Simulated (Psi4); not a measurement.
# C4H6 (1,2-butadiene) at CCSD(T)/cc-pVDZ

Aim: the energy change on altering one bond length of C4H6 (1,2-butadiene) at CCSD(T)/cc-pVDZ, from 2 runs. The job is set up through a QCSchema input.

The calculation is run with Psi4 1.11.

3 further runs of the same task are left out: 3 set aside as unsound or not needed.

## (1) Starting point

C4H6 has 10 atoms, charge 0, and is taken as a singlet. SMILES: `C=C=CC`. The coordinates come from a PBE0-D4/def2-TZVP relaxation.

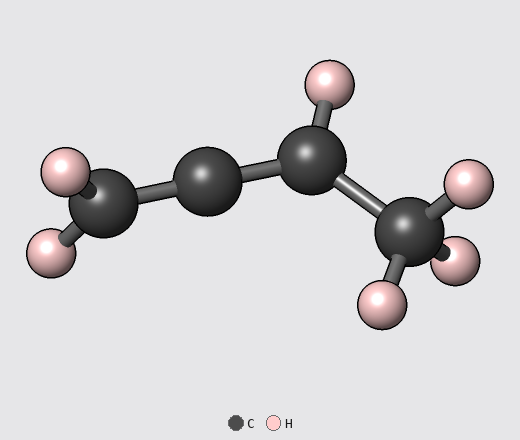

Viewed from a chosen angle; carbon dark grey, hydrogen pink.

## (2) The energy at CCSD(T)/cc-pVDZ

input.json

```json
{
 "schema_name": "qcschema_input",
 "schema_version": 1,
 "molecule": {
  "schema_name": "qcschema_molecule",
  "schema_version": 2,
  "symbols": ["C", "C", "C", "C", "H", "H", "H", "H", "H", "H"],
  "geometry": [-1.94295971, 3.09952879, -1.526294, -0.40634781, 1.23962254, -1.05630021, 1.12557757, -0.62330726, -0.577557, 0.97147041, -2.29917308, 1.69761657, -3.66334748, 2.81399117, -2.60683939, -1.55333598, 4.99945944, -0.85753882, 2.63374909, -0.99764311, -1.92604666, 0.71945653, -4.27306761, 1.13731277, -0.60091401, -1.7615838, 2.9145246, 2.71670807, -2.19778928, 2.80114103],
  "molecular_charge": 0,
  "molecular_multiplicity": 1,
  "fix_symmetry": "c1"
 },
 "driver": "energy",
 "model": {
  "method": "ccsd(t)",
  "basis": "cc-pVDZ"
 },
 "keywords": {
  "reference": "rhf",
  "puream": true,
  "e_convergence": 1e-09,
  "d_convergence": 1e-08,
  "scf_type": "pk",
  "num_frozen_docc": 4
 }
}
```

Launch:

```console
psi4 --qcschema input.json -n 1 --memory 2200MB
```

stdout:

```text
[...]
  Running in c1 symmetry.
[...]
  Nuclear repulsion =  102.773155513353743
[...]
  Multiplicity = 1
[...]
  Nalpha       = 15
  Nbeta        = 15
[...]
    Number of basis functions: 86
[...]
   @RHF iter   1:  -154.81291809971347   -7.77809e-01   4.21483e-03 ADIIS/DIIS
[...]
   @RHF iter  12:  -154.91318368621029   -7.95808e-13   2.77258e-09 DIIS
[...]
    Orbital Energies [Eh]
    ---------------------
    Doubly Occupied:
       1A    -11.251307     2A    -11.241869     3A    -11.235860
       4A    -11.233699     5A     -1.087164     6A     -0.998639
       7A     -0.889807     8A     -0.698940     9A     -0.635199
      10A     -0.601102    11A     -0.571311    12A     -0.565989
      13A     -0.524482    14A     -0.369793    15A     -0.356988
[...]
  @RHF Final Energy:  -154.91318368621029
   => Energetics <=
    Nuclear Repulsion Energy =            102.7731555133537427
    One-Electron Energy =                -410.8483764089334613
    Two-Electron Energy =                 153.1620372093694300
    Total Energy =                       -154.9131836862102887
[...]
 Multipole Moments:
 ------------------------------------------------------------------------------------
     Multipole            Electronic (a.u.)      Nuclear  (a.u.)        Total (a.u.)
 ------------------------------------------------------------------------------------
 L = 1.  Multiply by 2.5417464519 to convert [e a0] to [Debye]
 Dipole X            :         -0.2113378            0.2778785            0.0665407
 Dipole Y            :          1.4310130           -1.5603883           -0.1293754
 Dipole Z            :         -1.5297078            1.6109302            0.0812224
 Magnitude           :                                                    0.1666215
[...]
      * MP2 total energy                      = -155.446887126556618
[...]
      * CCSD total energy                     = -155.493613044814225
[...]
      * CCSD(T) total energy                  = -155.514689140911059
[...]
```

The result, in JSON:

```text
{
 "driver": "energy",
 "model": {
  "method": "ccsd(t)",
  "basis": "cc-pVDZ"
 },
 "success": true,
 "return_result": -155.51468914091106,
 "properties": {
  "calcinfo_nbasis": 86,
  "calcinfo_nmo": 86,
  "calcinfo_nalpha": 15,
  "calcinfo_nbeta": 15,
  "calcinfo_natom": 10,
  "nuclear_repulsion_energy": 102.77315551335374,
  "return_energy": -155.51468914091106,
  "scf_one_electron_energy": -410.84837640893346,
  "scf_two_electron_energy": 153.16203720936943,
  "scf_dipole_moment": [0.06654067970293287, -0.12937536085607482, 0.08122238307221963],
  "scf_total_energy": -154.9131836862103,
  "scf_iterations": 12,
  "mp2_same_spin_correlation_energy": -0.12625449450205656,
  "mp2_opposite_spin_correlation_energy": -0.4074489458449711,
  "mp2_singles_energy": -2.4408453651775006e-27,
  "mp2_doubles_energy": -0.5337034403470277,
  "mp2_correlation_energy": -0.5337034403470277,
  "mp2_total_energy": -155.44688712655662,
  "ccsd_same_spin_correlation_energy": -0.11513251709229622,
  "ccsd_opposite_spin_correlation_energy": -0.4652968415123452,
  "ccsd_singles_energy": 0.0,
  "ccsd_doubles_energy": -0.5804293586046414,
  "ccsd_correlation_energy": -0.5804293586046414,
  "ccsd_total_energy": -155.49361304481423,
  "ccsd_iterations": 15,
  "ccsd_prt_pr_correlation_energy": -0.6015054547014732,
  "ccsd_prt_pr_total_energy": -155.51468914091106
 }
}
```

Wall time 23 s (1 thread of AMD EPYC 9R45 (Zen 5), shared host); peak memory 0.58 GiB.

## (3) The distorted shape

c4h6.json

```json
{
 "schema_name": "qcschema_input",
 "schema_version": 1,
 "molecule": {
  "schema_name": "qcschema_molecule",
  "schema_version": 2,
  "symbols": ["C", "C", "C", "C", "H", "H", "H", "H", "H", "H"],
  "geometry": [-2.13775835, 2.14962394, -1.8606508, -0.60114645, 0.28971769, -1.39065701, 0.93077893, -1.57321212, -0.9119138, 0.77667177, -3.24907794, 1.36325976, -3.85814611, 1.86408632, -2.9411962, -1.55333598, 4.99945944, -0.85753882, 2.43895046, -1.94754796, -2.26040346, 0.52465789, -5.22297246, 0.80295597, -0.79571265, -2.71148865, 2.5801678, 2.52190943, -3.14769413, 2.46678423],
  "molecular_charge": 0,
  "molecular_multiplicity": 1,
  "fix_symmetry": "c1",
  "fix_com": true,
  "fix_orientation": true
 },
 "driver": "energy",
 "model": {
  "method": "ccsd(t)",
  "basis": "cc-pVDZ"
 },
 "keywords": {
  "puream": true,
  "e_convergence": 1e-09,
  "d_convergence": 1e-08,
  "scf_type": "pk",
  "num_frozen_docc": 4
 }
}
```

Launch:

```console
psi4 --qcschema c4h6.json -n 1 --memory 2200MB
```

stdout:

```text
[...]
  Running in c1 symmetry.
[...]
  Nuclear repulsion =  101.251029484778996
[...]
  Multiplicity = 1
[...]
  Nalpha       = 15
  Nbeta        = 15
[...]
    Number of basis functions: 86
[...]
   @RHF iter   1:  -154.70448761450226   -9.05438e-01   4.43176e-03 ADIIS/DIIS
[...]
   @RHF iter  12:  -154.82609407238076   -3.38218e-12   6.58943e-09 DIIS
[...]
    Orbital Energies [Eh]
    ---------------------
    Doubly Occupied:
       1A    -11.280506     2A    -11.256033     3A    -11.252756
       4A    -11.238806     5A     -1.091643     6A     -0.994905
       7A     -0.888477     8A     -0.694109     9A     -0.636552
      10A     -0.579528    11A     -0.575504    12A     -0.530538
      13A     -0.494276    14A     -0.375572    15A     -0.349823
[...]
  @RHF Final Energy:  -154.82609407238076
   => Energetics <=
    Nuclear Repulsion Energy =            101.2510294847789964
    One-Electron Energy =                -407.6761913589053279
    Two-Electron Energy =                 151.5990678017455764
    Total Energy =                       -154.8260940723807551
[...]
 Multipole Moments:
 ------------------------------------------------------------------------------------
     Multipole            Electronic (a.u.)      Nuclear  (a.u.)        Total (a.u.)
 ------------------------------------------------------------------------------------
 L = 1.  Multiply by 2.5417464519 to convert [e a0] to [Debye]
 Dipole X            :          7.0281690           -6.9104016            0.1177674
 Dipole Y            :         20.0699903          -20.4638480           -0.3938577
 Dipole Z            :         17.0776944          -17.0090016            0.0686928
 Magnitude           :                                                    0.4167874
[...]
      * MP2 total energy                      = -155.369945572396404
[...]
      * CCSD total energy                     = -155.419372821720401
[...]
      * CCSD(T) total energy                  = -155.442745186196703
[...]
```

The result, in JSON:

```text
{
 "driver": "energy",
 "model": {
  "method": "ccsd(t)",
  "basis": "cc-pVDZ"
 },
 "success": true,
 "return_result": -155.4427451861967,
 "properties": {
  "calcinfo_nbasis": 86,
  "calcinfo_nmo": 86,
  "calcinfo_nalpha": 15,
  "calcinfo_nbeta": 15,
  "calcinfo_natom": 10,
  "nuclear_repulsion_energy": 101.251029484779,
  "return_energy": -155.4427451861967,
  "scf_one_electron_energy": -407.6761913589053,
  "scf_two_electron_energy": 151.59906780174558,
  "scf_dipole_moment": [0.11776739917162438, -0.393857690380937, 0.0686928421225872],
  "scf_total_energy": -154.82609407238076,
  "scf_iterations": 12,
  "mp2_same_spin_correlation_energy": -0.1277415724277794,
  "mp2_opposite_spin_correlation_energy": -0.41610992758784415,
  "mp2_singles_energy": -4.058832266251492e-27,
  "mp2_doubles_energy": -0.5438515000156235,
  "mp2_correlation_energy": -0.5438515000156235,
  "mp2_total_energy": -155.3699455723964,
  "ccsd_same_spin_correlation_energy": -0.1149739133185606,
  "ccsd_opposite_spin_correlation_energy": -0.4783048360210435,
  "ccsd_singles_energy": 0.0,
  "ccsd_doubles_energy": -0.5932787493396041,
  "ccsd_correlation_energy": -0.5932787493396044,
  "ccsd_total_energy": -155.4193728217204,
  "ccsd_iterations": 17,
  "ccsd_prt_pr_correlation_energy": -0.6166511138159078,
  "ccsd_prt_pr_total_energy": -155.4427451861967
 }
}
```

It took 23 s on 1 thread of AMD EPYC 9R45 (Zen 5), shared host; peak memory 0.59 GiB.

## (4) Summary of results

At CCSD(T)/cc-pVDZ, 4 core orbitals frozen:

| quantity | value |
| --- | --- |
| first shape: total energy | -155.51469 Eh |
| first shape: HOMO energy (Hartree–Fock orbitals) | -9.71 eV |
| first shape: LUMO energy (Hartree–Fock orbitals) | 4.49 eV |
| first shape: HOMO–LUMO gap (Hartree–Fock orbitals) | 14.21 eV |
| first shape: correlation energy (4 core orbitals frozen) | -601.5 mEh |
| first shape: (T) correction | -21.08 mEh |
| first shape: T1 diagnostic | 0.011 |
| distorted shape: total energy | -155.44275 Eh |
| distorted shape: HOMO energy (Hartree–Fock orbitals) | -9.52 eV |
| distorted shape: LUMO energy (Hartree–Fock orbitals) | 2.81 eV |
| distorted shape: HOMO–LUMO gap (Hartree–Fock orbitals) | 12.33 eV |
| distorted shape: correlation energy (4 core orbitals frozen) | -616.7 mEh |
| distorted shape: (T) correction | -23.37 mEh |
| distorted shape: T1 diagnostic | 0.012 |
| energy change with the C1–H6 bond stretched from 1.086 to 1.628 Å | 1.958 eV |

In words: With the C1–H6 bond stretched from 1.086 to 1.628 Å the energy rises by 1.96 eV (189 kJ/mol). The first shape isn't relaxed at this level, so the change isn't measured from a minimum. The triples (first shape) make up 3.5 % of the correlation energy. The triples (distorted shape) make up 3.8 % of the correlation energy.
